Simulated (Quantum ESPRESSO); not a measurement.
# TiC (Fm-3m): coupling and resistivity with EPW, part 3 of 5

How strongly do phonons scatter the electrons of TiC (Fm-3m), and how dense must the meshes be?

Quantum ESPRESSO 7.5; DFT LDA, scalar-relativistic, plane waves, PseudoDojo 0.4.1 norm-conserving pseudopotentials.

So far. Step 3 (Ground state): The Fermi level lies at 15.26 eV and the pressure is -0.026 GPa. Step 4 (Phonons on the coarse mesh): The lowest mode off the zone centre lies at 242 cm⁻¹ and the highest of all solved modes at 723 cm⁻¹, so the solved wavevectors are stable. The acoustic modes at the centre lie within 5.4 cm⁻¹ of zero before the sum rule is imposed.

### Step 7. Wannier functions and couplings

Projections Ti s, d and C s, p start 10 Wannier functions; states up to 2.5 eV over the Fermi level are frozen, and the projected functions are kept without the localisation step. Hamiltonian, force constants and couplings go to real space.

File epw1.in:

```
--
&inputepw
   prefix = 'x'
   outdir = './tmp'
   dvscf_dir = './save'
   elph = .true.
   etf_mem = 1
   nbndsub = 10
   bands_skipped = 'exclude_bands = 1-4'
   use_ws = .true.
   vme = 'wannier'
   asr_typ = 'crystal'
   nk1 = 9
   nk2 = 9
   nk3 = 9
   nq1 = 3
   nq2 = 3
   nq3 = 3
   amass(1) = 47.867
   amass(2) = 12.011
   epwwrite = .true.
   epwread = .false.
   wannierize = .true.
   num_iter = 0
   dis_win_max = 55.26
   dis_froz_max = 17.758
   proj(1) = 'Ti:s;d'
   proj(2) = 'C:s;p'
   wdata(1) = 'dis_num_iter = 600'
   wdata(2) = 'guiding_centres = .true.'
   wdata(3) = 'num_print_cycles = 50'
   wdata(4) = 'dis_mix_ratio = 0.7'
   band_plot = .true.
   filkf = 'path.dat'
   filqf = 'path.dat'
   fsthick = 100.0
   efermi_read = .true.
   fermi_energy = 15.2581
/
```

Command:

```
> OMP_NUM_THREADS=1 mpirun -n 8 epw.x -nk 8 -in epw1.in > epw1.out
```

Log:

```text
[the first part of the log is left out]
     Number of WS vectors for phonons       81
     Number of WS vectors for electron-phonon       81
     Maximum number of cores for efficient parallelization      162
     Inside velocity step 1
     Velocity matrix elements calculated
     Writing Hamiltonian, Dynamical matrix and EP vertex in Wann rep to file
     ===================================================================
     Memory usage:  VmHWM =       568Mb
                   VmPeak =      1036Mb
     ===================================================================
     Using q-mesh file: path.dat
     WARNING: q-point weigths do not add up to 1 [loadqmesh_serial]
     Size of q point mesh for interpolation:         41
     Using k-mesh file: path.dat
     WARNING: k-point weigths do not add up to 1 [loadkmesh_para]
     Size of k point mesh for interpolation:         41
     Fermi energy coarse grid =  15.258105 eV
     ===================================================================
     Fermi energy is read from the input file: Ef =  15.258100 eV
     ===================================================================
     Skipping    4 occupied bands:
     The Fermi level will be determined with   8.00000 electrons
              ibndmin =     1  ebndmin =     2.811 eV
              ibndmax =    10  ebndmax =    36.339 eV
     Number of ep-matrix elements per pool :         3600 ~=   28.12 Kb (@ 8 bytes/ DP)
     We only need to compute       41 q-points
     ===================================================================
     Memory usage:  VmHWM =       568Mb
                   VmPeak =      1036Mb
     ===================================================================
```

Run time: 12 min. Hardware: 8 MPI ranks of Arm Neoverse V1, shared host; 1.6 h of CPU time.

This step gave:

| Item | Value |
| --- | --- |
| r.m.s. error of the interpolated bands from 2 eV under to 1 eV over the Fermi level | 4.5 meV |
| largest error in that range | 23 meV |
| lowest interpolated frequency on the path | 0 cm⁻¹ |

The electronic bands at the labelled points (eV, zero at the Fermi level; # counts the bands kept):

| point | #1 | #2 | #3 | #4 | #5 | #6 | #7 | #8 |
| --- | --- | --- | --- | --- | --- | --- | --- | --- |
| K | -9.54 | -3.60 | -3.38 | -1.78 | 1.52 | 3.32 | 4.07 | 5.81 |
| Γ | -12.45 | 0.66 | 0.66 | 0.66 | 1.75 | 1.75 | 1.75 | 1.85 |
| L | -8.66 | -6.05 | -3.06 | -3.06 | 3.09 | 3.09 | 4.36 | 8.56 |
| W | -9.45 | -3.21 | -3.21 | -2.81 | 2.94 | 2.94 | 3.74 | 5.59 |
| X | -10.13 | -3.40 | -1.81 | 0.03 | 0.03 | 2.93 | 3.74 | 3.74 |

The same for Wannier interpolation:

| point | #1 | #2 | #3 | #4 | #5 | #6 | #7 | #8 |
| --- | --- | --- | --- | --- | --- | --- | --- | --- |
| K | -9.54 | -3.60 | -3.38 | -1.77 | 1.51 | 3.34 | 4.10 | 6.29 |
| Γ | -12.45 | 0.66 | 0.66 | 0.66 | 1.75 | 1.75 | 1.75 | 1.85 |
| L | -8.67 | -6.05 | -3.06 | -3.06 | 3.09 | 3.09 | 4.37 | 8.69 |
| W | -9.45 | -3.21 | -3.21 | -2.81 | 2.99 | 2.99 | 3.74 | 5.59 |
| X | -10.13 | -3.41 | -1.81 | 0.03 | 0.03 | 3.41 | 3.74 | 3.74 |

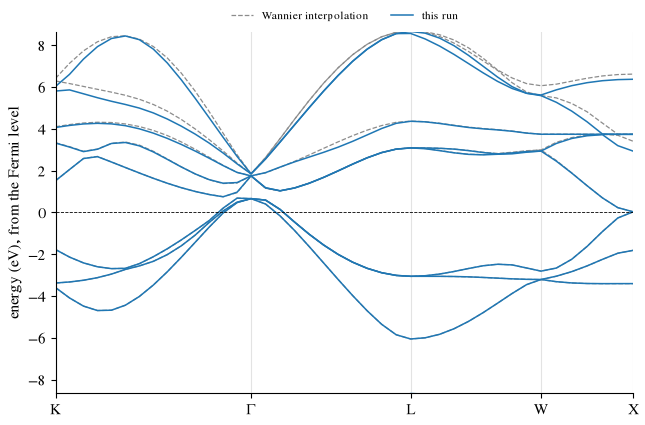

Electronic bands along the path; dashed: Wannier interpolation.

Phonon branches along the path, in cm⁻¹:

| point | branch 1 | branch 2 | branch 3 | branch 4 | branch 5 | branch 6 |
| --- | --- | --- | --- | --- | --- | --- |
| K | 307 | 358 | 376 | 581 | 618 | 652 |
| Γ | 0 | 0 | 0 | 558 | 558 | 558 |
| L | 284 | 284 | 473 | 605 | 605 | 774 |
| W | 347 | 347 | 363 | 609 | 609 | 651 |
| X | 306 | 306 | 368 | 545 | 545 | 614 |

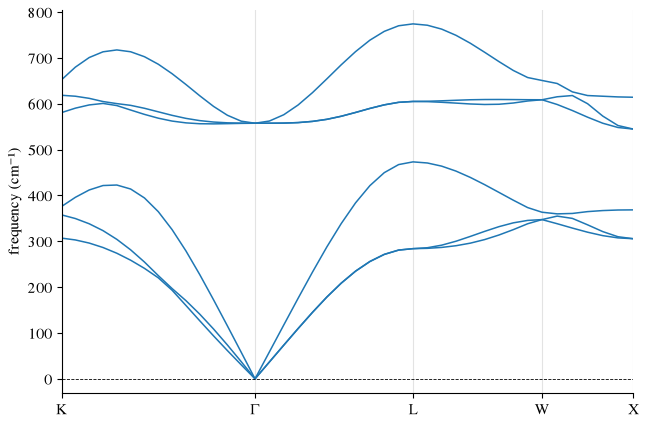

Phonon branches along the path.

Near the Fermi level the interpolated bands miss those of pw.x by 4 meV r.m.s. and 23 meV at most, each level matched to the nearest interpolated one; the r.m.s. value is under the 60 meV set for going on.

### Step 8. Coupling and Tc: fine k 16×16×16, q 8×8×8, width 0.15 eV, window 0.61 eV

The couplings are interpolated to a fine mesh near the Fermi level; their sum gives α²F and λ, and the linearised gap equation gives Tc.

File a2f-1.in:

```
--
&inputepw
   prefix = 'x'
   outdir = './tmp'
   dvscf_dir = './save'
   elph = .true.
   etf_mem = 1
   nbndsub = 10
   bands_skipped = 'exclude_bands = 1-4'
   use_ws = .true.
   vme = 'wannier'
   asr_typ = 'crystal'
   nk1 = 9
   nk2 = 9
   nk3 = 9
   nq1 = 3
   nq2 = 3
   nq3 = 3
   amass(1) = 47.867
   amass(2) = 12.011
   epwwrite = .false.
   epwread = .true.
   wannierize = .false.
   nkf1 = 16
   nkf2 = 16
   nkf3 = 16
   nqf1 = 8
   nqf2 = 8
   nqf3 = 8
   mp_mesh_k = .true.
   ephwrite = .true.
   eliashberg = .true.
   liso = .true.
   limag = .true.
   tc_linear = .true.
   tc_linear_solver = 'lapack'
   fsthick = 0.61
   degaussw = 0.15
   degaussq = 0.5
   nqstep = 500
   muc = 0.13
   wscut = 0.3
   nsiter = 500
   nstemp = 7
   temps = 0.5 1.0 2.0 4.0 8.0 16.0 32.0
/
```

Command:

```
> OMP_NUM_THREADS=1 mpirun -n 8 epw.x -nk 8 -in a2f-1.in > a2f-1.out
```

Log:

```text
[the first part of the log is left out]
            Electron smearing (eV) =    0.150000000000000D+00
                 Fermi window (eV) =    0.610000000000000D+00
     Finish writing .ephmat files
     ===================================================================
     Memory usage:  VmHWM =        77Mb
                   VmPeak =       553Mb
     ===================================================================
     Finish writing dos file x.dos
     Finish writing phdos files x.phdos and x.phdos_proj
     ===================================================================
     Solve isotropic Eliashberg equations
     ===================================================================
     Finish reading freq file
                  Fermi level (eV) =     1.5247445638E+01
     DOS(states/spin/eV/Unit Cell) =     1.8176391455E-01
            Electron smearing (eV) =     1.5000000000E-01
                 Fermi window (eV) =     6.1000000000E-01
     Nr irreducible k-points within the Fermi shell =        30 out of       145
           4 bands within the Fermi window
     Finish reading egnv file
     Max nr of q-points =        84
     Finish reading ikmap files
     Start reading .ephmat files
     Finish reading .ephmat files
     a2f file is not found to estimate initial gap: calculating a2f files
     Finish reading a2f file
     Electron-phonon coupling strength =    0.2297413
     Estimated Tc using McMillan expression =   0.0001 K for muc =   0.1300
     Estimated Tc using Allen-Dynes modified McMillan expression =   0.0001 K
     Estimated Tc using SISSO machine learning model =   0.0001 K
     Estimated w_log =  49.9250 meV
     Estimated BCS superconducting gap using McMillan Tc =   0.0000 meV
     WARNING WARNING WARNING
     The code may crash since tempsmin =    0.500 K is larger than McMillan Tc =     0.000 K
     Start: Solving (isotropic) linearized Eliashberg equation with solver = lapack
     For the first Temp.    0.50  K
       Total number of frequency points nsiw(     1) =   1108
       Cutoff frequency wscut =     0.3001
     Superconducting transition temp. Tc is the one which has Max. eigenvalue close to 1
      -----------------------------------------------------------------
             Temp.       Max.         nsiw     wscut    Nr. of iters
             (K)       eigenvalue    (itemp)   (eV)      to Converge
      -----------------------------------------------------------------
             0.50      0.5060576     1108      0.3001        1
             1.00      0.4375905      554      0.3002        1
             2.00      0.3694084      277      0.3005        1
             4.00      0.3019452      139      0.3021        1
             8.00      0.2343018       69      0.3010        1
            16.00      0.1692646       35      0.3075        1
            32.00      0.1034766       17      0.3032        1
      -----------------------------------------------------------------
     Finish: Solving (isotropic) linearized Eliashberg equation
```

It took 69 s on 8 MPI ranks; 9.2 min of CPU time.

This step gave:

```yaml
coupling_constant_lambda: 0.2297
log_mean_phonon_energy_omega_log: 49.92 meV
density_of_states_at_the_fermi_level: 0.1818 states/eV a spin and cell
fermi_level_on_the_fine_mesh: 15.25 eV
```

The a2F has structure finer than the step of the table below, so its rows give means over 5 meV, whole bins alone (the curve runs from 0.211 to 105 meV). Peaks (meV: height): 32.3: 0.222, 37.4: 0.267, 39.1: 0.183, 68.6: 0.865, 72.9: 0.476, 77.9: 0.248, 80.5: 0.200.

A2F against phonon energy; means over each step:

| phonon energy (meV) | a2F |
| --- | --- |
| 5 | 0 |
| 10 | 0.00984 |
| 15 | 0.00551 |
| 20 | 0.0204 |
| 25 | 0.00985 |
| 30 | 0.0360 |
| 35 | 0.0873 |
| 40 | 0.0992 |
| 45 | 0.0471 |
| 50 | 0.0311 |
| 55 | 0.00240 |
| 60 | 0 |
| 65 | 0.0610 |
| 70 | 0.432 |
| 75 | 0.236 |
| 80 | 0.142 |
| 85 | 0.0361 |
| 90 | 0.0163 |
| 95 | 0 |

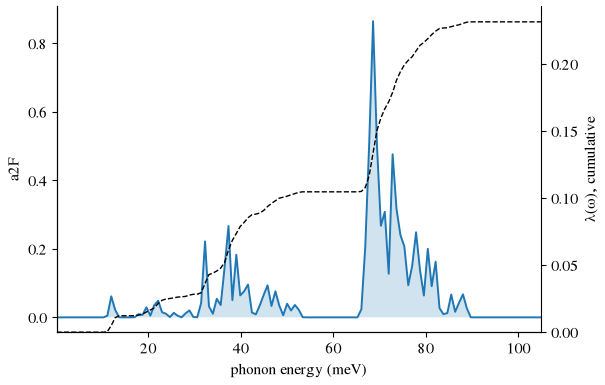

A2F, plotted against phonon energy. The dashed line is the running λ.

λ = 0.230 and ħω_log = 49.9 meV. The eigenvalue stays under 1 down to 0.5 K.

### Step 9. Resistivity: fine k 20×20×20, q 10×10×10, adaptive width, window 0.32 eV

The Boltzmann equation is solved by iteration on a fine mesh; only states within the window around the Fermi level enter.

File bte-1.in:

```
--
&inputepw
   prefix = 'x'
   outdir = './tmp'
   dvscf_dir = './save'
   elph = .true.
   etf_mem = 1
   nbndsub = 10
   bands_skipped = 'exclude_bands = 1-4'
   use_ws = .true.
   vme = 'wannier'
   asr_typ = 'crystal'
   nk1 = 9
   nk2 = 9
   nk3 = 9
   nq1 = 3
   nq2 = 3
   nq3 = 3
   amass(1) = 47.867
   amass(2) = 12.011
   epwwrite = .false.
   epwread = .true.
   wannierize = .false.
   nkf1 = 20
   nkf2 = 20
   nkf3 = 20
   nqf1 = 10
   nqf2 = 10
   nqf3 = 10
   mp_mesh_k = .true.
   scattering = .true.
   iterative_bte = .true.
   epmatkqread = .false.
   assume_metal = .true.
   int_mob = .false.
   carrier = .false.
   ngaussw = -99
   mob_maxiter = 200
   broyden_beta = 0.7
   fsthick = 0.32
   degaussw = 0.0
   nstemp = 6
   temps = 150 200 273 300 400 500
   restart = .false.
   selecqread = .false.
/
```

Command:

```
> OMP_NUM_THREADS=1 mpirun -n 8 epw.x -nk 8 -in bte-1.in > bte-1.out
```

Log:

```text
[the first part of the log is left out]
     =============================================================================================
     Start solving iterative Boltzmann Transport Equation
     =============================================================================================
     Iteration number:         1
     =============================================================================================
       Temp     Fermi        DOS        Population SR                 Conductivity
        [K]      [eV]    [states/Ry] [carriers per cell]               [Ohm.cm]^-1
     =============================================================================================
      150.000  15.2829   0.74005E+01   0.17764E-14    0.102326E+06   -0.781489E-13   -0.156959E-12
                                      -0.74385E-14    0.000000E+00    0.102326E+06    0.936848E-12
                                      -0.70047E-14   -0.660660E-15   -0.310913E-12    0.102326E+06
      200.000  15.2802   0.45998E+01  -0.17764E-14    0.851694E+05    0.000000E+00    0.155735E-12
                                       0.35527E-14    0.000000E+00    0.851694E+05    0.936993E-12
                                       0.35696E-14   -0.562800E-15   -0.644281E-15    0.851694E+05
      273.000  15.2765   0.17182E+00  -0.67763E-20    0.632078E+05    0.781489E-13    0.777480E-13
                                      -0.17486E-14    0.000000E+00    0.632078E+05   -0.467052E-12
                                      -0.53615E-14   -0.400893E-15   -0.783187E-12    0.632078E+05
      300.000  15.2752   0.45368E-01   0.67763E-20    0.565631E+05   -0.781489E-13    0.777838E-13
                                      -0.17485E-14   -0.781489E-13    0.565631E+05   -0.156856E-12
                                      -0.17536E-14    0.777838E-13    0.109365E-11    0.565631E+05
      400.000  15.2704   0.40180E-03   0.00000E+00    0.388235E+05    0.000000E+00   -0.398489E-15
                                      -0.88812E-15    0.000000E+00    0.388235E+05   -0.159276E-12
                                      -0.11801E-16   -0.398489E-15    0.152189E-12    0.388235E+05
      500.000  15.2663   0.68346E-05   0.00000E+00    0.288364E+05    0.781489E-13   -0.156923E-12
                                      -0.30531E-15    0.390745E-13    0.288364E+05   -0.156994E-12
                                      -0.14125E-14   -0.396995E-13   -0.156922E-12    0.288364E+05
                                                      0.102326E+06    Max error
     [...]
     Iteration number:        17
     =============================================================================================
       Temp     Fermi        DOS        Population SR                 Conductivity
        [K]      [eV]    [states/Ry] [carriers per cell]               [Ohm.cm]^-1
     =============================================================================================
      150.000  15.2829   0.74005E+01   0.00000E+00    0.104329E+06   -0.390745E-13   -0.117758E-12
                                       0.71054E-14   -0.390745E-13    0.104329E+06    0.109342E-11
                                      -0.70611E-14    0.385403E-13    0.780921E-12    0.104329E+06
      200.000  15.2802   0.45998E+01   0.17764E-14    0.870408E+05    0.156298E-12   -0.156764E-12
                                       0.35527E-14    0.000000E+00    0.870408E+05   -0.572755E-15
                                      -0.35365E-14   -0.466047E-15   -0.938280E-12    0.870408E+05
      273.000  15.2765   0.17182E+00   0.33881E-20    0.647084E+05   -0.312595E-12    0.468550E-12
                                      -0.88818E-15   -0.312596E-12    0.647084E+05   -0.450975E-15
                                       0.95233E-15   -0.343298E-15   -0.629232E-12    0.647084E+05
      300.000  15.2752   0.45368E-01  -0.33881E-20    0.579272E+05   -0.781483E-13    0.778289E-13
                                       0.44409E-15    0.781489E-13    0.579272E+05    0.702916E-12
                                       0.43882E-15   -0.784684E-13    0.390391E-12    0.579272E+05
      400.000  15.2704   0.40180E-03   0.88818E-15    0.397879E+05    0.781489E-13   -0.785269E-13
                                       0.17764E-14   -0.781489E-13    0.397879E+05    0.153399E-12
                                      -0.12173E-16   -0.785269E-13    0.153460E-12    0.397879E+05
      500.000  15.2663   0.68346E-05   0.00000E+00    0.295518E+05   -0.390745E-13    0.384580E-13
                                       0.13323E-14    0.000000E+00    0.295518E+05   -0.156942E-12
                                      -0.92701E-15   -0.616485E-15   -0.315638E-12    0.295518E+05
                                                      0.962769E-06    Max error
```

Wall time 74 s (8 MPI ranks); 9.9 min of CPU time.

Numbers from this step:

```
iterations           : 17
resistivity at 300 K : 17.26 μΩ cm
```

Resistivity, by row:

| T (K) | rho_xx (μΩ cm) | rho_yy | rho_zz | relaxation-time approximation, mean of the axes (μΩ cm) |
| --- | --- | --- | --- | --- |
| 150 | 9.585 | 9.585 | 9.585 | 8.77 |
| 200 | 11.49 | 11.49 | 11.49 | 10.48 |
| 273 | 15.45 | 15.45 | 15.45 | 14.07 |
| 300 | 17.26 | 17.26 | 17.26 | 15.71 |
| 400 | 25.13 | 25.13 | 25.13 | 22.87 |
| 500 | 33.84 | 33.84 | 33.84 | 30.82 |

ρ(300 K) = 17.3 μΩ cm; the relaxation-time start gave 15.7. One mesh does not show convergence. The largest adaptive width printed is 0.39 eV, against a window of 0.32 eV outside which no state is counted.

### Step 10. Coupling and Tc, input with a fault, fine q mesh 14×14×14, fine mesh 14×14×14

Another input is tried.

File bad.in:

```
--
&inputepw
   prefix = 'x'
   outdir = './tmp'
   dvscf_dir = './save'
   elph = .true.
   etf_mem = 1
   nbndsub = 10
   bands_skipped = 'exclude_bands = 1-4'
   use_ws = .true.
   vme = 'wannier'
   asr_typ = 'crystal'
   nk1 = 9
   nk2 = 9
   nk3 = 9
   nq1 = 3
   nq2 = 3
   nq3 = 3
   amass(1) = 47.867
   amass(2) = 12.011
   epwwrite = .false.
   epwread = .true.
   wannierize = .false.
   nkf1 = 14
   nkf2 = 14
   nkf3 = 14
   nqf1 = 14
   nqf2 = 14
   nqf3 = 14
   mp_mesh_k = .true.
   ephwrite = .true.
   eliashberg = .true.
   liso = .true.
   limag = .true.
   tc_linear = .true.
   tc_linear_solver = 'lapack'
   fsthick = 0.4
   degaussw = 0.6
   degaussq = 0.5
   nqstep = 500
   muc = 0.13
   wscut = 0.3
   nsiter = 500
   nstemp = 7
   temps = 0.5 1.0 2.0 4.0 8.0 16.0 32.0
/
```

Command:

```
> OMP_NUM_THREADS=1 mpirun -n 8 epw.x -nk 8 -in bad.in > bad.out
```

Log:

```text
[banner, memory and clock lines left out]
``:oss/
                           `.+s+.     .+ys--yh+     `./ss+.
                          -sh//yy+`   +yy   +yy    -+h+-oyy
                          -yh- .oyy/.-sh.   .syo-.:sy-  /yh
                 `.-.`    `yh+   -oyyyo.     `/syys:    oys      `.`
               `/+ssys+-` `sh+      `                   oys`   .:osyo`
               -yh- ./syyooyo`                          .sys+/oyo--yh/
               `yy+    .-:-.                             `-/+/:`  -sh-
                /yh.                                              oys
          ``..---hho---------`   .---------..`      `.-----.`    -hd+---.
       `./osmNMMMMMMMMMMMMMMMs. +NNMMMMMMMMNNmh+.   yNMMMMMNm-  oNMMMMMNmo++:`
       +sy--/sdMMMhyyyyyyyNMMh- .oyNMMmyyyyyhNMMm+` -yMMMdyyo:` .oyyNMMNhs+syy`
       -yy/   /MMM+.`-+/``mMMy-   `mMMh:`````.dMMN:` `MMMy-`-dhhy```mMMy:``+hs
        -yy+` /MMMo:-mMM+`-oo/.    mMMh:     `dMMN/`  dMMm:`dMMMMy..MMMo-.+yo`
         .sys`/MMMMNNMMMs-         mMMmyooooymMMNo:   oMMM/sMMMMMM++MMN//oh:
          `sh+/MMMhyyMMMs- `-`     mMMMMMMMMMNmy+-`   -MMMhMMMsmMMmdMMd/yy+
    `-/+++oyy-/MMM+.`/hh/.`mNm:`   mMMd+/////:-.`      NMMMMMd/:NMMMMMy:/yyo/:.`
   +os+//:-..-oMMMo:--:::-/MMMo. .-mMMd+---`           hMMMMN+. oMMMMMo. `-+osyso:`
   syo     `mNMMMMMNNNNNNNNMMMo.oNNMMMMMNNNN:`         +MMMMs:`  dMMMN/`     ``:syo
   /yh`     :syyyyyyyyyyyyyyyy+.`+syyyyyyyyo:`         .oyys:`   .oyys:`        +yh
   -yh-        ````````````````    `````````              ``        ``          oys
   -+h/------------------------::::::::://////++++++++++++++++++++++///////::::/yd:
   shdddddddddddddddddddddddddddddhhhhhhhhyyyyyssssssssssssssssyyyyyyyhhhhhhhddddh`
 Lee, H., Poncé, S., Bushick, K., Hajinazar, S., Lafuente-Bartolome, J.,Leveillee, J.,
    Lian, C., Lihm, J., Macheda, F., Mori, H., Paudyal, H., Sio, W., Tiwari, S.,
 Zacharias, M., Zhang, X., Bonini, N., Kioupakis, E., Margine, E.R., and Giustino F.,
                                                     npj Comput Mater 9, 156 (2023)
     Program EPW v.6.0
 %%%%%%%%%%%%%%%%%%%%%%%%%%%%%%%%%%%%%%%%%%%%%%%%%%%%%%%%%%%%%%%%%%%%%%%%%%%%%%
     Error in routine readin (1):
      degaussw too close to fsthick
 %%%%%%%%%%%%%%%%%%%%%%%%%%%%%%%%%%%%%%%%%%%%%%%%%%%%%%%%%%%%%%%%%%%%%%%%%%%%%%
     stopping ...
MPI_ABORT was invoked on rank 0 in communicator MPI_COMM_WORLD
  Proc: [[23716,1],0]
  Errorcode: 1
You may or may not see output from other processes, depending on
exactly when Open MPI kills them.
prterun has exited due to process rank 0 with PID 0 on node (host) calling
"abort". This may have caused other processes in the application to be
terminated by signals sent by prterun (as reported here).
```

Run time: 0.51 s. Hardware: 8 MPI ranks.

The input was rejected at the start.

The program's message: “Error in routine readin (1): degaussw too close to fsthick”

The fault put into the input: a delta width larger than the window.

(Continued in part 4 of 5.)

[The logs of pw.x and epw.x are selected lines.]

[Logs are printed without paths, hosts, clocks, repeated set-up lines and the standing remarks that a program may print on its own settings, such as how far it seeks lower states.]

[Hosts, paths, dates, database ids (printed as entryN), source tags and the programs' standing remarks are cut or masked in the printed files.]
